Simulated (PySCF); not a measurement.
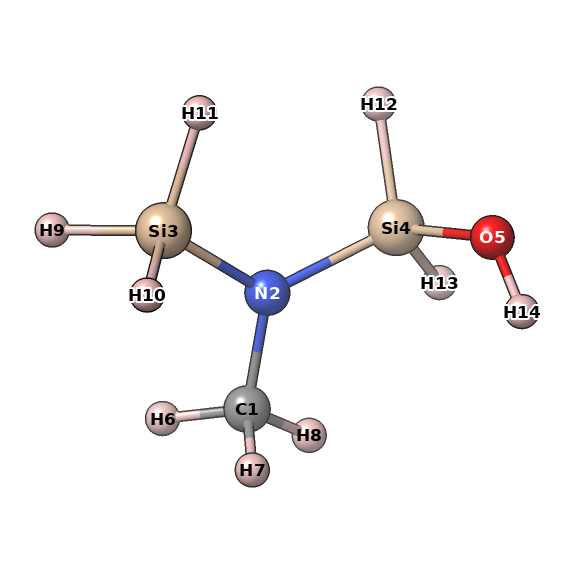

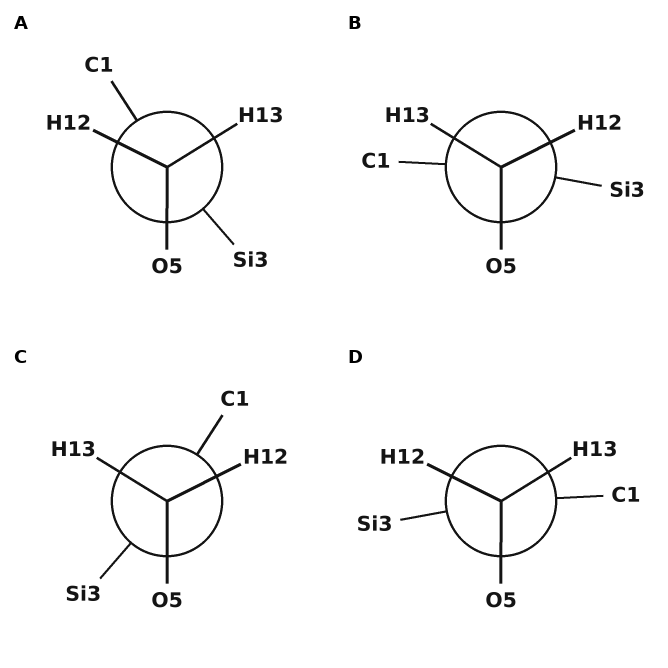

Depth is shown by fading: the farther an atom, the more it takes the colour of the background. Bonds that would overlap in a projection are set slightly apart. The computed structure is the end point of a PBE0-D3(BJ)/def2-SVP optimisation. No frequency run is at hand to confirm it as a minimum.

Q: Which Newman projection shows the view along Si4–N2, with Si4 in front?

A: D. The torsion angle O5–Si4–N2–Si3 is 79°, synclinal (gauche).

The PBE0-D3(BJ)/def2-SVP geometry optimisation behind this (14 atoms in its input) took 95 s (wall time) on one thread of Arm Neoverse V2, with a peak memory of 0.52 GiB. The host was shared with other jobs, which can slow a run.
